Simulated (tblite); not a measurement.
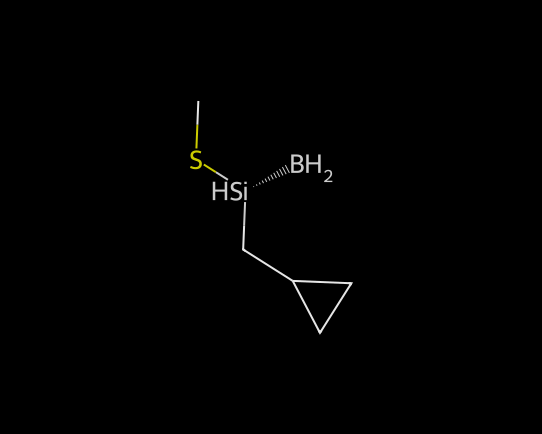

The picture comes from a calculation with tblite.

Skeletal drawing of a molecule.

Write the SMILES.

Answer. B[Si@H](CC1CC1)SC

Give the formula, hydrogens included.

Answer. C5H13BSSi.

An optimisation with GFN2-xTB gave a structure of which point group?

Answer. C1.

Run time: the GFN2-xTB harmonic vibrations run behind this (21 atoms in its input) needed 1.7 s of wall time on one thread of Arm Neoverse N1, with a peak memory of 0.18 GiB. The host was shared with other jobs, which can slow a run.
